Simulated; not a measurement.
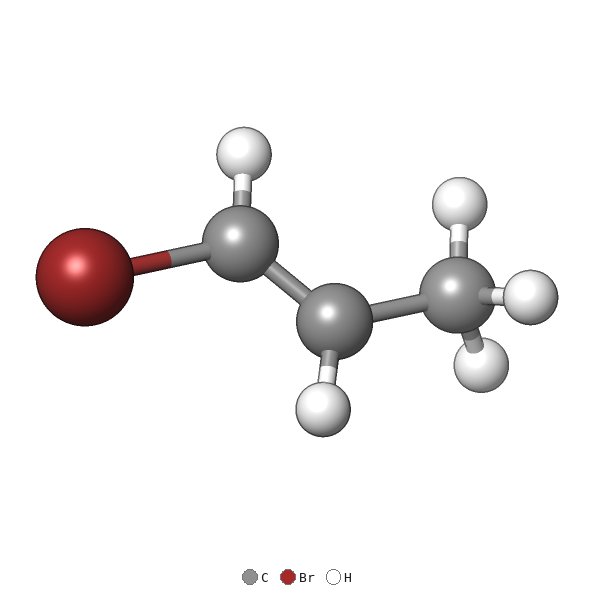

Starting geometry of the run.

Input:

```yaml
crystal:
  periodic: [false, false, false]
  atoms:
    - {symbol: C, position_ang: [-0.113032, 0.867249, -0.842201]}
    - {symbol: C, position_ang: [0.140527, -0.442014, -0.177280]}
    - {symbol: C, position_ang: [0.013180, -0.631516, 1.124662]}
    - {symbol: Br, position_ang: [0.332888, -2.285663, 1.964291]}
    - {symbol: H, position_ang: [0.780971, 1.213956, -1.369146]}
    - {symbol: H, position_ang: [-0.406733, 1.634832, -0.124436]}
    - {symbol: H, position_ang: [-0.906515, 0.774891, -1.589921]}
    - {symbol: H, position_ang: [0.444394, -1.273926, -0.806384]}
    - {symbol: H, position_ang: [-0.285669, 0.142180, 1.820424]}
basis:
  gaussian: {orbitals: def2-SVP}
hamiltonian: {xc: {name: r2SCAN}}
md: {timestep: 1 fs, n_steps: 50, ensemble: nve, temperature: 700, initial_velocities: maxwell_boltzmann, seed: 799}
```

It was started with:

```sh
dft run in.yaml --threads 4 --pin off --events-out ev --progress --plain --max-ram 10444MiB
```

Output (its end):

```
mean field -73224.95283409 eV, -2690.9673829971 hartree, gradient 1.9e-5 eV, S^2 0.000000; 1 other end points of the search recorded, 0 dependent functions left out
the calculation of the forces begins
reference -73224.95284250 eV, -2690.9673833062 hartree; 29, 29 occupied and 70, 70 virtual orbitals, 1109 factors
md step    50: t =    50.00 fs  T =   406.1 K  F+E_penalty+E_count = -73224.95283409 eV  E_kin = 0.367481 eV  conserved = -73224.58535306 eV  (29 SCF iters)
Total energy: -73224.95284250 eV, -2690.9673833062 hartree
Atom 0 at    -0.066079     0.905391    -0.868470 Å, force    -1.044349     0.104647     1.003216 eV/Å
Atom 1 at     0.033211    -0.462249    -0.208552 Å, force     0.299656     0.913669     1.776206 eV/Å
Atom 2 at    -0.002586    -0.615770     1.149467 Å, force     0.347655    -0.310387    -1.286973 eV/Å
Atom 3 at     0.341825    -2.291272     1.969037 Å, force    -0.128576    -0.154742    -0.030294 eV/Å
Atom 4 at     0.898299     1.374629    -1.117567 Å, force     0.333929    -0.093927     0.474492 eV/Å
Atom 5 at    -0.675862     1.633019    -0.173655 Å, force     0.955874    -1.138504    -1.599155 eV/Å
Atom 6 at    -0.479591     0.742172    -1.876535 Å, force    -0.682442     0.401865     0.168370 eV/Å
Atom 7 at     0.196528    -1.350020    -0.827058 Å, force     0.044108     0.004239    -0.057610 eV/Å
Atom 8 at    -0.114231     0.135735     1.939228 Å, force    -0.125854     0.273140    -0.448251 eV/Å
Dipole moment:    -0.008130     0.326230    -0.239660 e Å
```

The run converged.

The run behind this (9 atoms in its input) took 77 s of wall time on 4 threads of Arm Neoverse V1. The host was shared, so the time is rough. The program was a development build.
